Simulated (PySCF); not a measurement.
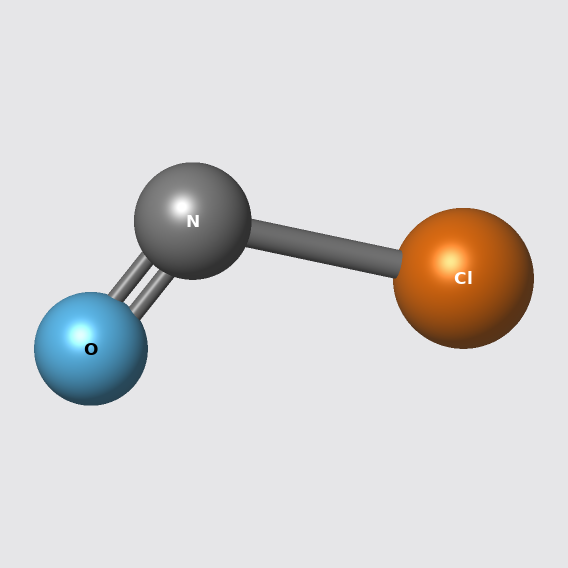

Multiple sticks mark multiple bonds (one Kekulé form).

The computed structure is the end point of a PBE0-D3(BJ)/def2-SVP optimisation. No frequency run is at hand to confirm it as a minimum.

What does the picture show?

Formula NClO. As SMILES it reads `O=NCl`. The point group is Cs. Coordination: 1 N bent.

The parts below concern this one geometry. Atoms keep their numbers from picture to picture.

Geometry

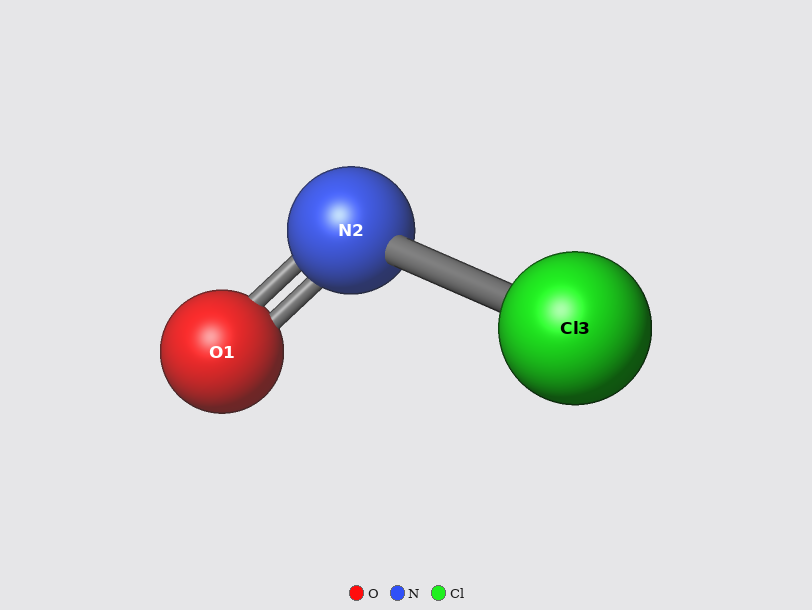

Atoms carry their numbers in the input. No frequency run is at hand to confirm it as a minimum.

What are the angles O1–N2–Cl3?

| angle | degrees |
| --- | --- |
| O1–N2–Cl3 | 114.0 |

Levels of theory compared

No frequency run is at hand to confirm it as a minimum. Program: PySCF 2.14.0.

Compare HOMO–LUMO gap (eV), HOMO energy (eV) at these levels: BHandHLYP/aug-pcX-1 (pcseg-1 on H) (def2-SVPD on Cl); PBE0/pcSseg-1 in cyclohexane (IEF-PCM); PBE0/pcSseg-1 in methanol (IEF-PCM); ωB97X-D/def2-SVPD; ωB97X-D/def2-SVPD in cyclohexane (IEF-PCM); ωB97X-D/def2-SVPD in methanol (IEF-PCM).

| level | HOMO–LUMO gap (eV) | HOMO energy (eV) |
| --- | --- | --- |
| BHandHLYP/aug-pcX-1 (pcseg-1 on H) (def2-SVPD on Cl) | 7.44 | −10.00 |
| PBE0/pcSseg-1 in cyclohexane (IEF-PCM) | 4.96 | −8.66 |
| PBE0/pcSseg-1 in methanol (IEF-PCM) | 5.04 | −8.63 |
| ωB97X-D/def2-SVPD | 8.60 | −10.60 |
| ωB97X-D/def2-SVPD in cyclohexane (IEF-PCM) | 8.65 | −10.57 |
| ωB97X-D/def2-SVPD in methanol (IEF-PCM) | 8.73 | −10.53 |

NMR shielding

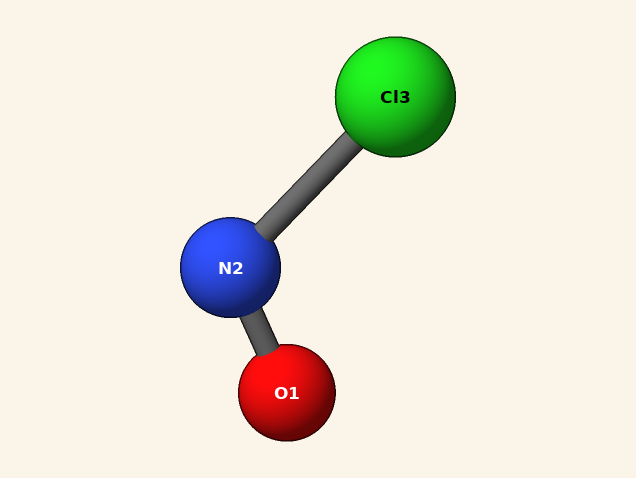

No frequency run is at hand to confirm it as a minimum. Properties computed with GIAO PBE0/pcSseg-1 NMR shielding, non-relativistic, IEF-PCM methanol (PySCF 2.14.0). Principal shieldings σ11 ≤ σ22 ≤ σ33, span Ω = σ33 − σ11, skew κ = 3(σiso − σ22)/Ω.

Give the shielding tensors of the O atoms.

```csv
atom,σ11,σ22,σ33,σiso,Ω,κ
O1,−1733.7,−581.2,13.0,−767.3,1746.8,−0.32
```

Shieldings and span in ppm.

Bond orders

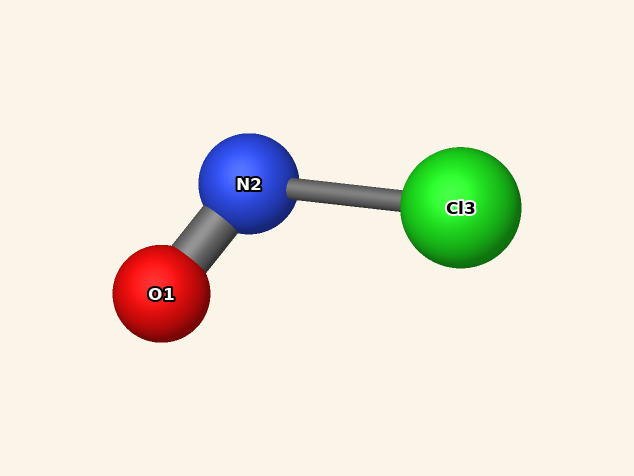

The thickness of each stick grows with its Mayer bond order. No frequency run is at hand to confirm it as a minimum. Computed with PBE0/pcSseg-1 in cyclohexane (IEF-PCM) (PySCF 2.14.0).

List the Mayer bond orders of O1–N2, N2–Cl3.

| bond | Mayer order | length (Å) |
| --- | --- | --- |
| O1–N2 | 2.02 | 1.130 |
| N2–Cl3 | 0.83 | 1.961 |

Run times: 7 timed runs behind this (inputs of 3 atoms) took 0.86 to 2.3 s of wall time each (median 1.5 s), on one thread of Arm Neoverse V2. For example: PBE0/pcSseg-1 NMR shielding (2 runs), 0.86 to 1.9 s each; TDDFT wB97X-D/def2-SVPD (3 runs), 1.4 to 1.7 s each; PBE0-D3(BJ)/def2-SVP geometry optimisation, 2.3 s. This isn't a like-for-like benchmark. The hosts were shared with other jobs, which can slow a run.
